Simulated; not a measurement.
# CoSi2/ZnS/CoSi2: the effect of an inserted layer, part 5 of 6

The clean CoSi2/ZnS/CoSi2 junction against two with a changed interface. Both electrodes are CoSi2 fluorite(111); the barrier is ZnS wurtzite(0001) (whole bilayers). In the first transport cell, after relaxation, the nearest pair of electrode and barrier is Si–S at 2.33 Å, along the normal, at the lower face and Si–Zn at 2.50 Å, along the normal, at the upper one. Added layers are forced onto the same net, whatever their own spacing. All share a net of side 3.79 Å, which strains the lower electrode by +0.0 % and the barrier by -1.6 %, against typed lattice constants near PBE's. The first steps treat the bulk electrodes alone.

PBE DFT, plane waves, PAW files (the session's first sound run).

So far, transmission at the Fermi level (a spin, zone mean): step 4 (T(E) of the junction, inserted clean, atomic planes in the barrier 4) 0.0450; step 5 (conductance, inserted clean, atomic planes in the barrier 4) 0.0335.

## (7) T(E) of the junction, inserted 1 monolayer of Ta at the left face, gap between the electrodes 10.37 Å

This step: PBE DFT, plane waves, PAW files; ballistic transmission by layer matching between semi-infinite leads.

System of this step: CoSi2/1 monolayer of Ta/ZnS/CoSi2. The cell holds 57 atoms: 18 Co, 34 Si, 1 Ta, 2 S and 2 Zn. Its edges and angles: a = 3.790 Å, b = 3.790 Å, c = 75.089 Å, α = 90.0°, β = 90.0°, γ = 120.0°. Regions: left electrode, 26 atoms (9 Co and 17 Si); barrier, 5 atoms (1 Ta, 2 S and 2 Zn); right electrode, 26 atoms (17 Si and 9 Co). Vacuum lies along c.

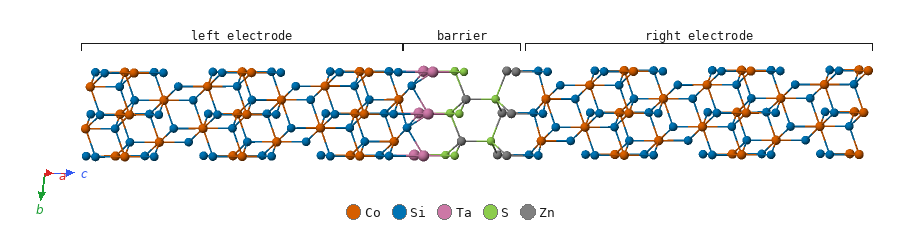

The cell of this step (cobalt orange, silicon blue, tantalum pink, sulfur green, zinc grey). 1×2×1 cells are drawn. Some periodic images of atoms are drawn too.

A wide window again for the changed junction, to set beside the clean one.

input.yaml

```yaml
crystal:
  lattice:
    - [3.79, 0.0, 0.0]
    - [-1.895, 3.2822362803, 0.0]
    - [0.0, 0.0, 75.0890629629]
  atoms:
    - { symbol: Co, position: [0.66666667, 0.33333333, 0.0932226309] }
    - { symbol: Si, position: [0.0, 0.0, 0.103490737] }
    - { symbol: Si, position: [0.66666667, 0.33333333, 0.1241274736] }
    - { symbol: Co, position: [0.0, 0.0, 0.1343955797] }
    - { symbol: Si, position: [0.33333333, 0.66666667, 0.1446636858] }
    - { symbol: Si, position: [0.0, 0.0, 0.1653004223] }
    - { symbol: Co, position: [0.33333333, 0.66666667, 0.1755685284] }
    - { symbol: Si, position: [0.66666667, 0.33333333, 0.1858366345] }
    - { symbol: Si, position: [0.33333333, 0.66666667, 0.2064733711] }
    - { symbol: Co, position: [0.66666667, 0.33333333, 0.2167414772] }
    - { symbol: Si, position: [0.0, 0.0, 0.2270095833] }
    - { symbol: Si, position: [0.66666667, 0.33333333, 0.2476463199] }
    - { symbol: Co, position: [0.0, 0.0, 0.257914426] }
    - { symbol: Si, position: [0.33333333, 0.66666667, 0.2681825321] }
    - { symbol: Si, position: [0.0, 0.0, 0.2888192687] }
    - { symbol: Co, position: [0.33333333, 0.66666667, 0.2990873748] }
    - { symbol: Si, position: [0.66666667, 0.33333333, 0.3093554809] }
    - { symbol: Si, position: [0.33333333, 0.66666667, 0.3299922174] }
    - { symbol: Co, position: [0.66666667, 0.33333333, 0.3402603235] }
    - { symbol: Si, position: [0.0, 0.0, 0.3505284296] }
    - { symbol: Si, position: [0.66666667, 0.33333333, 0.3711651662] }
    - { symbol: Co, position: [0.0, 0.0, 0.3814332723] }
    - { symbol: Si, position: [0.33333333, 0.66666667, 0.3917013784] }
    - { symbol: Si, position: [0.0, 0.0, 0.412338115] }
    - { symbol: Co, position: [0.33333333, 0.66666667, 0.4226062211] }
    - { symbol: Si, position: [0.66666667, 0.33333333, 0.4312702185] }
    - { symbol: Ta, position: [0.0, 0.0, 0.4487449656] }
    - { symbol: S, position: [0.0, 0.0, 0.4814651296] }
    - { symbol: Zn, position: [0.33333333, 0.66666667, 0.4932671504] }
    - { symbol: S, position: [0.33333333, 0.66666667, 0.5243937538] }
    - { symbol: Zn, position: [0.0, 0.0, 0.5361781338] }
    - { symbol: Si, position: [0.0, 0.0, 0.5693376729] }
    - { symbol: Co, position: [0.33333333, 0.66666667, 0.5773937789] }
    - { symbol: Si, position: [0.66666667, 0.33333333, 0.587661885] }
    - { symbol: Si, position: [0.33333333, 0.66666667, 0.6082986216] }
    - { symbol: Co, position: [0.66666667, 0.33333333, 0.6185667277] }
    - { symbol: Si, position: [0.0, 0.0, 0.6288348338] }
    - { symbol: Si, position: [0.66666667, 0.33333333, 0.6494715704] }
    - { symbol: Co, position: [0.0, 0.0, 0.6597396765] }
    - { symbol: Si, position: [0.33333333, 0.66666667, 0.6700077826] }
    - { symbol: Si, position: [0.0, 0.0, 0.6906445191] }
    - { symbol: Co, position: [0.33333333, 0.66666667, 0.7009126252] }
    - { symbol: Si, position: [0.66666667, 0.33333333, 0.7111807313] }
    - { symbol: Si, position: [0.33333333, 0.66666667, 0.7318174679] }
    - { symbol: Co, position: [0.66666667, 0.33333333, 0.742085574] }
    - { symbol: Si, position: [0.0, 0.0, 0.7523536801] }
    - { symbol: Si, position: [0.66666667, 0.33333333, 0.7729904167] }
    - { symbol: Co, position: [0.0, 0.0, 0.7832585228] }
    - { symbol: Si, position: [0.33333333, 0.66666667, 0.7935266289] }
    - { symbol: Si, position: [0.0, 0.0, 0.8141633655] }
    - { symbol: Co, position: [0.33333333, 0.66666667, 0.8244314716] }
    - { symbol: Si, position: [0.66666667, 0.33333333, 0.8346995777] }
    - { symbol: Si, position: [0.33333333, 0.66666667, 0.8553363142] }
    - { symbol: Co, position: [0.66666667, 0.33333333, 0.8656044203] }
    - { symbol: Si, position: [0.0, 0.0, 0.8758725264] }
    - { symbol: Si, position: [0.66666667, 0.33333333, 0.896509263] }
    - { symbol: Co, position: [0.0, 0.0, 0.9067773691] }
kpoints:
  mp_grid: { grid: [8, 8, 1] }
scf:
  occupations: { method: fermi_dirac, width: 0.1 }
  max_iter: 150
hamiltonian:
  xc: pbe
output:
  transmission:
    kmesh: [12, 12]
    e_range: [-3, 3]
    de: 0.1
    leads: [[11, 14], [43, 46]]
  dos: { projected: true, e_range: [-6, 5], de: 0.05 }
  write_potential: true
  write_density: true
  volumetric_format: npy
  elf: true
```

Run with:

```console
> dft run input.yaml --threads 8 --pin off --max-ram 24576MiB --backend cpu --events-out ev --progress --plain --runs-dir out
```

Numbers of over 12 decimals in the logs are rounded to 6 here.

Output:

```text
[...]
Crystal: 57 atoms, lattice volume = 934.084 Å³
Basis set: ecut = 420 eV, 18311 PW (Γ)
Bands: 303, of which v1, the nominal top of the filled ones, is band 246 counted from 1 (245 counted from 0)
Symmetry: 6 space group operations
[...]
k-points: 10 of 64 (time reversal used)
[...]
SCF iter   1: F=—  HF=-132284.925041 eV  |F-HF|=—  |Δ(HF+E_count)|=         —  Δρ=9.35e-3  dr2=2.42e1  ethr=1.77e-3  ⟨swp⟩=8.3  Hψ=14524  notcnv=0  defer=130
[...]
SCF iter  12: F=-132284.837906 eV  HF=-132284.837905 eV  |F-HF|=1.15e-7  |Δ(HF+E_count)|=   1.74e-7  Δρ=1.53e-6  dr2=5.11e-8  ethr=2.04e-11  ⟨swp⟩=18.2  Hψ=13332  notcnv=0
SCF 1 converged in 12 iterations: F = -132284.837906 eV  dr2 = 5.11e-8
[...]
transmission: 142 of 1349 steps passed
transmission: 273 of 1349 steps passed
[...]
transmission: 1349 of 1349 steps passed
[...]
SCF converged after 12 iterations
Free energy (F): -132284.837906 eV
[...]
Internal energy: -132284.039792 eV  (E = F + TS)
E sigma→0 (E₀):  -132284.438849 eV
Entropy (-TS):   -0.798113 eV (-14.002 meV/atom)
Fermi energy:    9.447169 eV
[...]
--- Band table (eV; the first three rows and the last of 10) ---
  k-point 0: bands = [... 242 lower, 10.8654, 10.9385, 10.9385, 11.1094, 11.1094, 11.2504, 11.3356, 11.3968, ... 53 higher]
  k-point 1: bands = [... 242 lower, 10.4270, 10.5577, 10.6563, 10.6605, 10.7200, 10.7393, 10.8996, 10.9079, ... 53 higher]
  k-point 2: bands = [... 242 lower, 9.7353, 9.7685, 9.8883, 9.9501, 9.9969, 10.2208, 10.2713, 10.2718, ... 53 higher]
  k-point 9: bands = [... 242 lower, 8.8686, 8.8739, 8.9092, 8.9140, 8.9324, 8.9331, 8.9651, 8.9665, ... 53 higher]
--- Transmission ---
  basis      : 109 plane waves across, 71 finite elements along
  points     : 19, standing for a mesh of 12 x 12
[...]
channels       : 1.270833e0 a spin
[...]
slowest decay  : 0.1550 /Å at (0.4167, 0.0833)
[...]
channels       : 1.270833e0 a spin
[...]
slowest decay  : 0.1537 /Å at (0.4167, 0.0833)
  junction   : crystal 0 to crystal 1, 20.91 to 54.18 Å
    transmission   : 4.863202e-2 a spin
[...]
```

The job ended after 4.5 min (8 threads of Intel Xeon Platinum 8259CL at 2.50GHz (Skylake/Cascade Lake), shared host; peak memory 10 GiB).

Numbers from this step:

```
free energy                                         : -132284.8379 eV
Fermi energy                                        : 9.447 eV
transmission at the Fermi level (a spin, zone mean) : 0.04863
channels of the lower lead                          : 1.271
channels of the upper lead                          : 1.271
potential step in the lower lead                    : 13.5 meV
```

One spin. Transmission, zone mean against energy, zero at the Fermi level:

```tsv
energy (eV)	transmission, zone mean
-3.000	0.0329
-2.600	0.0521
-2.500	0.0262
-2.300	0.0875
-2.000	0.00750
-1.500	0.0127
-1.000	0.00763
-0.500	0.0215
-0.200	0.156
0.000	0.0486
0.500	0.0132
1.000	0.0151
1.500	0.0626
1.600	0.116
2.000	0.111
2.400	0.326
2.500	0.276
3.000	0.173
```

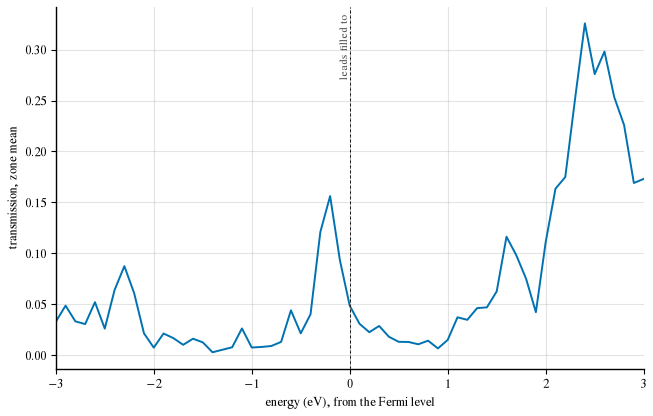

Transmission, zone mean against energy.

One spin. The open channels, zone mean by energy, zero at the Fermi level:

```tsv
energy (eV)	lower lead	upper lead
-3.000	1.52	1.52
-2.500	1.15	1.15
-2.000	1.49	1.49
-1.500	1.19	1.28
-1.000	1.63	1.63
-0.500	1.84	1.84
0.000	1.27	1.27
0.500	0.979	0.979
1.000	0.556	0.556
1.500	0.514	0.514
2.000	1.30	1.30
2.500	1.80	1.80
3.000	0.833	0.833
```

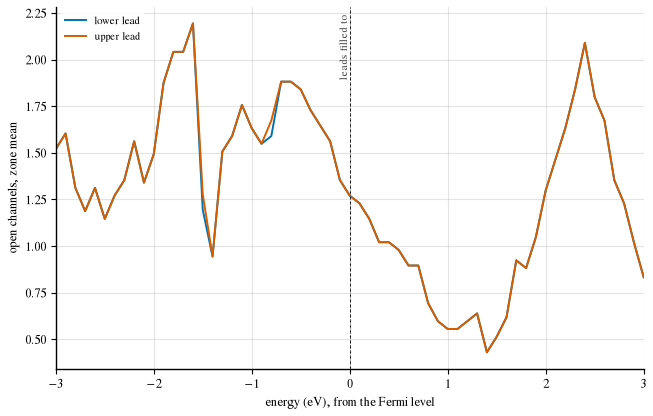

Open channels, zone mean, plotted against energy.

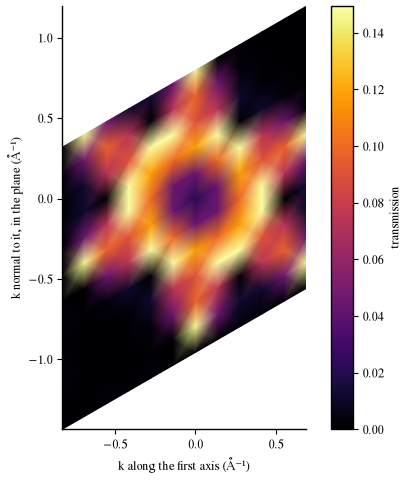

Transmission over k1 and k2. At 0.0000 eV from the Fermi level.

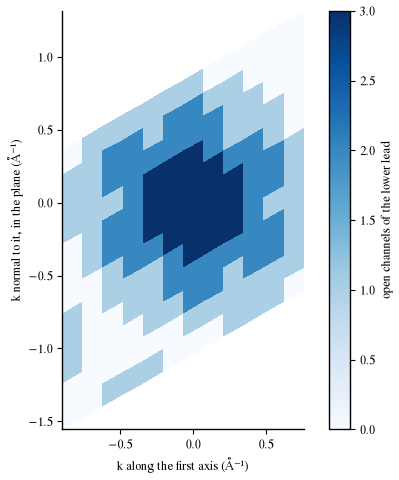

Open channels of the lower lead over k1 and k2. At 0.0000 eV from the Fermi level.

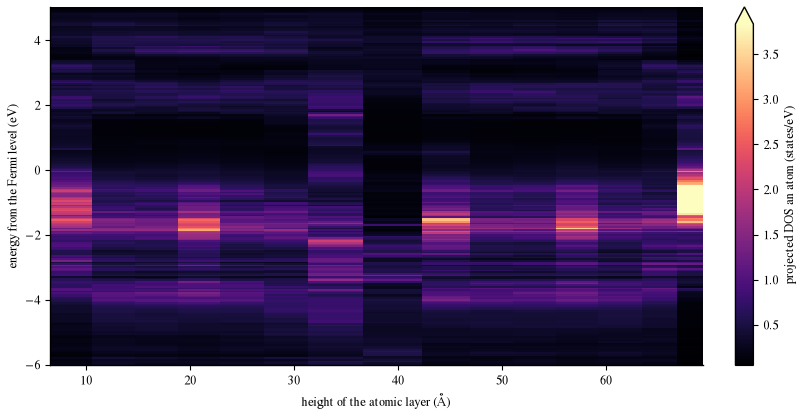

Projected DOS an atom over height of the atomic layer and energy from the Fermi level. Layers: Co Si Si Co Si Si Co Si Si Co Si Si Co Si Si Co Si Si Co Si Si Co Si Si Co Si Ta S Zn S Zn Si Co Si Si Co Si Si Co Si Si Co Si Si Co Si Si Co Si Si Co Si Si Co Si Si Co; projections on atoms miss part of the total, and the computed bands can run out at the top of the range; a column is the mean of 4 neighbouring layers, the last of those left over.

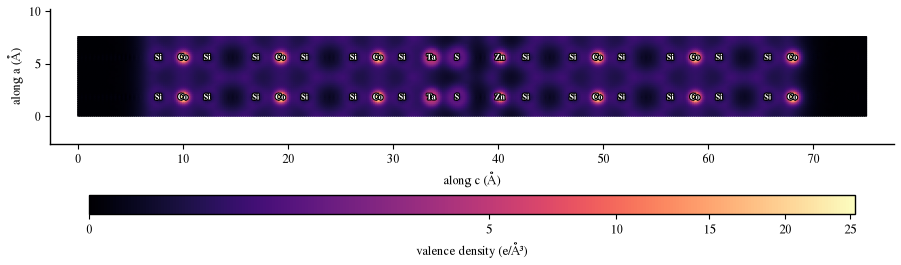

Valence density in the ca plane at fractional y = 0.000, with atoms of Si and Co and Ta and S and Zn within 0.2 Å of it. It is the smooth field of the valence electrons, not physical close to the nuclei. The map starts off the cell's origin, so that atoms lie inside it. The colour scale is stretched toward low values.

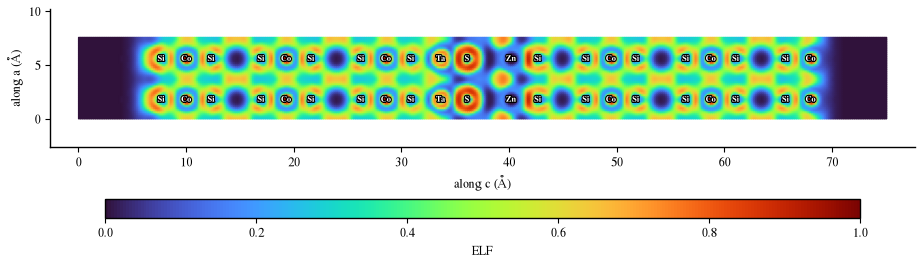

ELF in the ca plane at fractional y = 0.000, with atoms of Si and Co and Ta and S and Zn within 0.2 Å of it. It is the smooth field of the valence electrons, not physical close to the nuclei. The map starts off the cell's origin, so that atoms lie inside it.

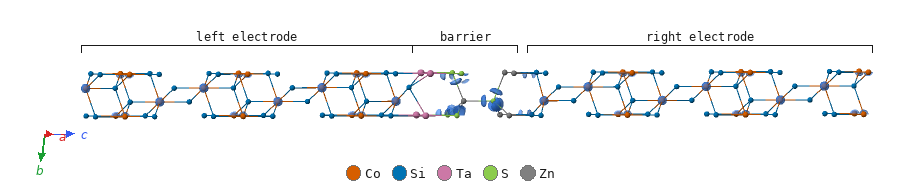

Surface of ELF = 0.85.

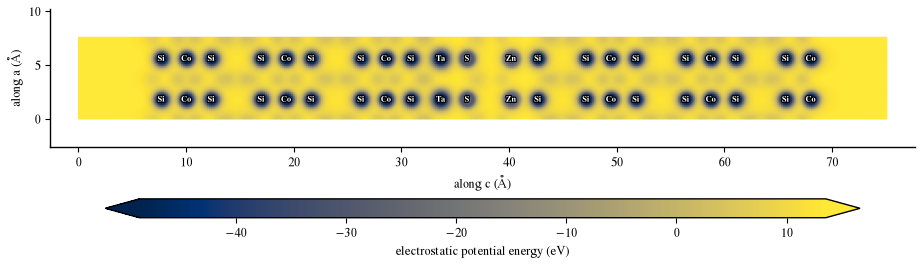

Electrostatic potential energy in the ca plane at fractional y = 0.000, with atoms of Si and Co and Ta and S and Zn within 0.2 Å of it. With pseudopotentials it is smooth inside the atoms' cores, unlike the true potential. The map starts off the cell's origin, so that atoms lie inside it.

At the Fermi level the transmission is 0.049, as a zone mean for one spin on this coarse mesh. In the worse lead the potential repeats within 14 meV, which the program lets pass.

## (8) Conductance, inserted 1 monolayer of Ta at the left face, gap between the electrodes 10.37 Å

The conductance of the changed junction, on the mesh and energies of the first conductance run.

input.yaml: that of step 7 with these lines changed.

```diff
@@ -72,10 +72,5 @@
   transmission:
-    kmesh: [12, 12]
-    e_range: [-3, 3]
-    de: 0.1
+    kmesh: [24, 24]
+    e_range: [-0.26, 0.27]
+    de: 0.0375
     leads: [[11, 14], [43, 46]]
-  dos: { projected: true, e_range: [-6, 5], de: 0.05 }
-  write_potential: true
-  write_density: true
-  volumetric_format: npy
-  elf: true
```

Output:

```text
[...]
Crystal: 57 atoms, lattice volume = 934.084 Å³
Basis set: ecut = 420 eV, 18311 PW (Γ)
Bands: 303, of which v1, the nominal top of the filled ones, is band 246 counted from 1 (245 counted from 0)
Symmetry: 6 space group operations
[...]
k-points: 10 of 64 (time reversal used)
[...]
SCF iter   1: F=—  HF=-132284.925041 eV  |F-HF|=—  |Δ(HF+E_count)|=         —  Δρ=9.35e-3  dr2=2.42e1  ethr=1.77e-3  ⟨swp⟩=8.3  Hψ=14524  notcnv=0  defer=130
[...]
SCF iter  12: F=-132284.837906 eV  HF=-132284.837905 eV  |F-HF|=1.15e-7  |Δ(HF+E_count)|=   1.74e-7  Δρ=1.53e-6  dr2=5.11e-8  ethr=2.04e-11  ⟨swp⟩=18.2  Hψ=13332  notcnv=0
SCF 1 converged in 12 iterations: F = -132284.837906 eV  dr2 = 5.11e-8
[...]
transmission: 344 of 3416 steps passed
transmission: 688 of 3416 steps passed
[...]
transmission: 3416 of 3416 steps passed
SCF converged after 12 iterations
Free energy (F): -132284.837906 eV
[...]
Internal energy: -132284.039792 eV  (E = F + TS)
E sigma→0 (E₀):  -132284.438849 eV
Entropy (-TS):   -0.798113 eV (-14.002 meV/atom)
Fermi energy:    9.447169 eV
[...]
--- Band table (eV; the first three rows and the last of 10) ---
  k-point 0: bands = [... 242 lower, 10.8654, 10.9385, 10.9385, 11.1094, 11.1094, 11.2504, 11.3356, 11.3968, ... 53 higher]
  k-point 1: bands = [... 242 lower, 10.4270, 10.5577, 10.6563, 10.6605, 10.7200, 10.7393, 10.8996, 10.9079, ... 53 higher]
  k-point 2: bands = [... 242 lower, 9.7353, 9.7685, 9.8883, 9.9501, 9.9969, 10.2208, 10.2713, 10.2718, ... 53 higher]
  k-point 9: bands = [... 242 lower, 8.8686, 8.8739, 8.9092, 8.9140, 8.9324, 8.9331, 8.9651, 8.9665, ... 53 higher]
--- Transmission ---
  basis      : 109 plane waves across, 56 finite elements along
  points     : 61, standing for a mesh of 24 x 24
[...]
filled         : 16.1 meV over the level at which it is neutral
    channels       : 1.286458e0 a spin
[...]
slowest decay  : 0.0255 /Å at (0.2917, 0.2500)
[...]
filled         : 14.1 meV over the level at which it is neutral
    channels       : 1.286458e0 a spin
[...]
slowest decay  : 0.0188 /Å at (0.2917, 0.2500)
  junction   : crystal 0 to crystal 1, 20.91 to 54.18 Å
    transmission   : 4.672045e-2 a spin
[...]
resistance     : 2.8088e-2 Ω µm² beyond half of each lead's own
```

Elapsed: 4.9 min, on 8 threads; peak memory 9.7 GiB.

This step gave:

```yaml
transmission_at_the_fermi_level_a_spin_zone_mean: 0.04672
channels_of_the_lower_lead: 1.286
channels_of_the_upper_lead: 1.286
ballistic_conductance_of_the_lower_lead: 8.07e14 S/m²
junction_conductance: 3.41e13 S/m²
error_estimates_by_source_in_the_log_s_order: 1.6, 2.9, 12.1, 18, 14 %
resistance_area_product_beyond_the_leads: 0.02809 Ω um²
```

One spin. Table of transmission, zone mean by energy, zero at the Fermi level:

```tsv
energy (eV)	transmission, zone mean
-0.260	0.143
-0.223	0.157
-0.185	0.147
-0.147	0.125
-0.110	0.106
-0.072	0.0883
-0.035	0.0792
0.003	0.0467
0.040	0.0361
0.077	0.0299
0.115	0.0263
0.152	0.0234
0.190	0.0219
0.228	0.0215
0.265	0.0212
```

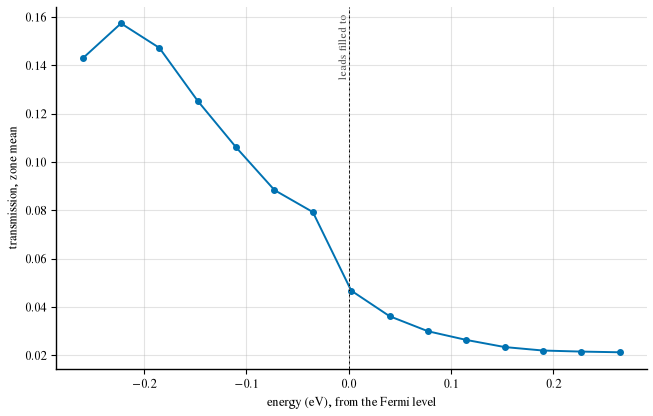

Transmission, zone mean against energy.

One spin. The open channels, zone mean, lower lead = upper lead by energy, zero at the Fermi level:

```tsv
energy (eV)	open channels, zone mean, lower lead = upper lead
-0.260	1.54
-0.223	1.54
-0.185	1.49
-0.147	1.44
-0.110	1.40
-0.072	1.38
-0.035	1.32
0.003	1.29
0.040	1.26
0.077	1.21
0.115	1.21
0.152	1.20
0.190	1.16
0.228	1.14
0.265	1.09
```

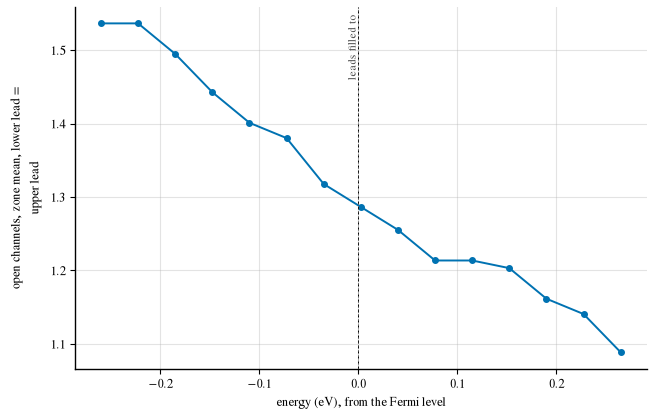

Open channels, zone mean, lower lead = upper lead against energy.

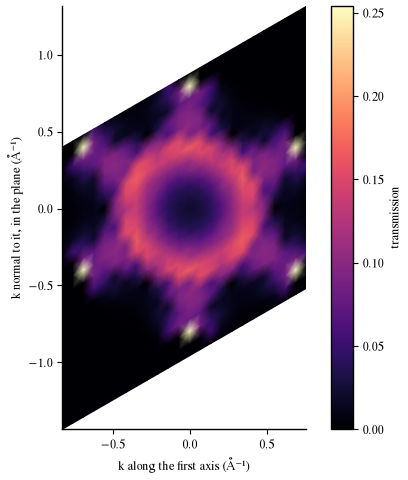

Transmission over k1 and k2. At 0.0025 eV from the Fermi level.

G = 3.4e13 S/m² (1/G = 0.0293 Ω µm²), 1.8 times the clean junction. The largest error estimate is 18 %, from the leads' potential steps. In the worse lead the potential repeats within 14 meV, which the program lets pass, though it still puts 18 % of error on the junction's conductance through them.

(Part 5 of 6 ends here.)

[Logs are printed without paths, hosts, clocks, repeated set-up lines and the standing remarks that a program may print on its own settings, such as how far it seeks lower states.]

[Hosts, paths, dates, database ids (printed as entryN), source tags and the programs' standing remarks are cut or masked in the printed files.]
